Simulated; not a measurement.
Run report: InH2, geometry relaxation

- system: InH2, multiplicity 2
- method: PBE0/def2-SVP, UKS, core potentials def2-SVP

Figures and captions count atoms from 1; the log counts them from 0 in places.

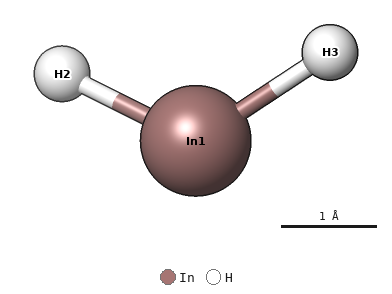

**Figure 1.** The input geometry (ball-and-stick view, seen at a tilt; atoms are numbered from 1 in the order of the input). Sticks mark near contacts. Bond lengths as drawn: H–In 1.72 to 1.73 Å.

The input
```yaml
crystal:
  periodic: [false, false, false]
  atoms:
    - symbol: In
      position_ang: [1.396900, 0.365900, 0.345900]
    - symbol: H
      position_ang: [1.278200, 1.623200, 1.518000]
    - symbol: H
      position_ang: [2.910100, -0.355700, -0.073500]
basis:
  gaussian:
    orbitals: def2-SVP
relax: {}
hamiltonian:
  xc: {name: PBE0}
total_charge: 0
magnetization:
  spin_polarized: true
  initial_magnetization: 1
```

Machine: 1 thread of Arm Neoverse V1, 24 GiB of memory available, shared host.

Launched with:
```bash
dft run input.yaml --threads 1 --pin off --max-ram 3480MiB --events-out events.jsonl --progress --plain --runs-dir runs
```

Log
```
The last accepted step is kept in runs//last_step.txt (removed where the run ends without a failure and the disk answers)
Functional definition: PBE0
  name "PBE0"
  parameter a = 0.25
  parameter kappa = 0.804
  parameter beta = 0.06672455060314922
  exchange = (1 - a)*pbe_x(kappa = kappa, mu = beta*pi^2/3) + a*exact_x
  correlation = pbe_c(beta = beta)
476 factors; integrals over basis functions are off by at most 3.9e-4 eV
mean field evaluation 1: about -5203.9604 eV, gradient 7.4e0 eV
mean field evaluation 2: about -5204.3292 eV, gradient 4.2e0 eV
mean field evaluation 4: about -5204.4702 eV, gradient 1.5e-1 eV
mean field evaluation 8: about -5204.4706 eV, gradient 3.3e-3 eV
mean field -5204.47055918 eV, -191.2607653330 hartree, gradient 2.4e-5 eV, S^2 0.752183; 0 other end points of the search recorded, 0 dependent functions left out
the calculation of the forces begins
reference -5204.47058881 eV, -191.2607664218 hartree; 12, 11 occupied and 24, 25 virtual orbitals, 476 factors
relax step   1: F+E_penalty+E_count = -5204.47055918 eV  Δ(F+E_penalty+E_count) = +0.000e0 eV  max|allowed force component| = 3.591e-1 eV/Å  Δτ_max = 0.0000 Å  (25 SCF iters, accepted)
these checks for a lower state are left out or cut short: starts, cluster_reference, orbital_swaps, neighbouring_geometries, increment
476 factors; integrals over basis functions are off by at most 4.0e-4 eV
mean field evaluation 16: about -5204.4774 eV, gradient 3.4e0 eV
mean field -5204.48835738 eV, -191.2614194047 hartree, gradient 6.7e-5 eV, S^2 0.752851; 0 other end points of the search recorded, 0 dependent functions left out
the calculation of the forces begins
reference -5204.48838692 eV, -191.2614204904 hartree; 12, 11 occupied and 24, 25 virtual orbitals, 476 factors
relax step   2: F+E_penalty+E_count = -5204.48835738 eV  Δ(F+E_penalty+E_count) = -1.780e-2 eV  max|allowed force component| = 6.874e-2 eV/Å  Δτ_max = 0.0363 Å  (24 SCF iters, accepted)
these checks for a lower state are left out or cut short: starts, cluster_reference, orbital_swaps, neighbouring_geometries, increment
476 factors; integrals over basis functions are off by at most 3.9e-4 eV
mean field -5204.48909148 eV, -191.2614463823 hartree, gradient 2.6e-5 eV, S^2 0.752724; 0 other end points of the search recorded, 0 dependent functions left out
the calculation of the forces begins
reference -5204.48912106 eV, -191.2614474694 hartree; 12, 11 occupied and 24, 25 virtual orbitals, 476 factors
relax step   3: F+E_penalty+E_count = -5204.48909148 eV  Δ(F+E_penalty+E_count) = -7.341e-4 eV  max|allowed force component| = 8.564e-3 eV/Å  Δτ_max = 0.0116 Å  (25 SCF iters, accepted)
476 factors; integrals over basis functions are off by at most 3.9e-4 eV
mean field evaluation 32: about -5204.4861 eV, gradient 6.6e-1 eV
```

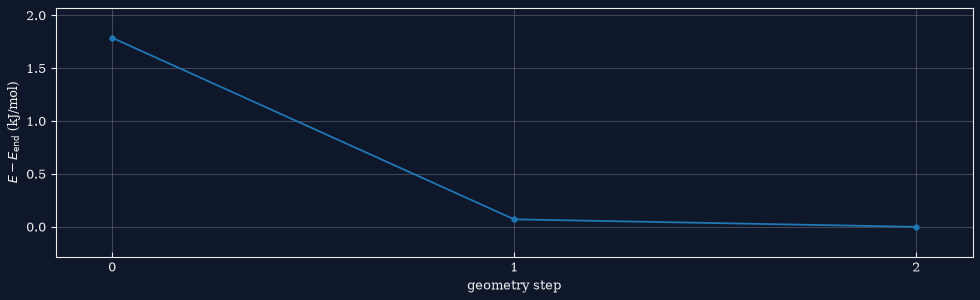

**Figure 2.** Progress of the relaxation, step by step (the first geometry is step 0 here and step 1 in the log).

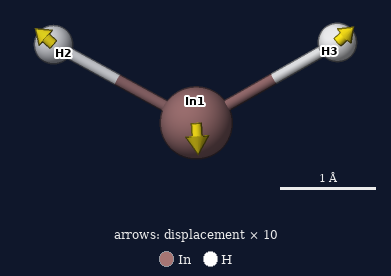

**Figure 3.** The starting structure with the displacements as yellow arrows, magnified 10 times (ball-and-stick view, seen at a tilt). The two geometries are laid on each other by the best rigid fit. After 2 geometry steps the energy has fallen by 1.79 kJ/mol. Largest force component: 0.36 eV/Å at the start, 0.0086 eV/Å at the end. The largest move after the best rigid fit is that of In1, 0.035 Å. Largest moves by element: In 0.035 Å, H 0.027 Å. Distances before and after: In1–H2 1.723 → 1.768 Å, In1–H3 1.728 → 1.768 Å. Among the angles that change: H2–In1–H3 122.0° → 119.7°. (Atoms are counted from 1 in the order of the input.)

```
mean field -5204.48909148 eV, -191.2614463823 hartree, gradient 2.6e-5 eV, S^2 0.752724; 1 other end points of the search recorded, 0 dependent functions left out
the calculation of the forces begins
reference -5204.48912106 eV, -191.2614474694 hartree; 12, 11 occupied and 24, 25 virtual orbitals, 476 factors
Total energy: -5204.48912106 eV, -191.2614474694 hartree
Atom 0 at     1.369081     0.353618     0.329371 Å, force     0.005859     0.001758     0.002695 eV/Å
Atom 1 at     1.282161     1.642084     1.536611 Å, force    -0.008564     0.006187     0.004369 eV/Å
Atom 2 at     2.933958    -0.362302    -0.075582 Å, force     0.002705    -0.007945    -0.007064 eV/Å
Dipole moment:    -0.068816    -0.026632    -0.037331 e Å
```

Trajectory as extended XYZ (Å, eV, eV/Å), 3 frames, from step=1 to step=3
```
3
Properties=species:S:1:pos:R:3:forces:R:3 step=1 energy=-5204.47056
In    1.3969    0.3659    0.3459   -0.3502  -0.1818  -0.2339
H     1.2782    1.6232    1.5180   -0.0089   0.3343   0.3156
H     2.9101   -0.3557   -0.0735    0.3591  -0.1524  -0.0817
3
Properties=species:S:1:pos:R:3:forces:R:3 step=2 energy=-5204.48836
In    1.3695    0.3535    0.3293    0.0595   0.0300   0.0389
H     1.2758    1.6497    1.5427    0.0092  -0.0654  -0.0604
H     2.9398   -0.3698   -0.0816   -0.0687   0.0353   0.0215
3
Properties=species:S:1:pos:R:3:forces:R:3 step=3 energy=-5204.48909
In    1.3691    0.3536    0.3294    0.0059   0.0018   0.0027
H     1.2822    1.6421    1.5366   -0.0086   0.0062   0.0044
H     2.9340   -0.3623   -0.0756    0.0027  -0.0079  -0.0071
```

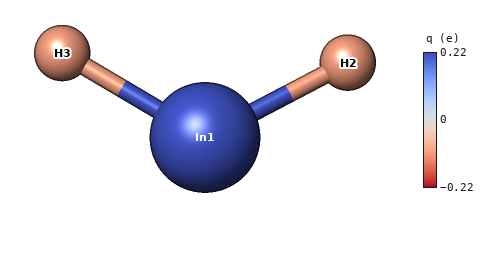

**Figure 4.** Mulliken charges, as the colour of each atom (ball-and-stick view, seen at an oblique angle; atoms are numbered from 1 in the order of the input). By element: In +0.21 and H −0.10 e.

Key numbers

| quantity | value |
| --- | --- |
| outcome | converged |
| total energy | −191.261447 hartree |
| basis functions | 36 |
| largest force | 0.011 eV/Å |
| ⟨S²⟩ | 0.753 |
| SCF solution under orbital rotations | stable |
| dipole moment | 0.40 D |
| wall time | 4.8 s |
| peak memory | 0.098 GiB |
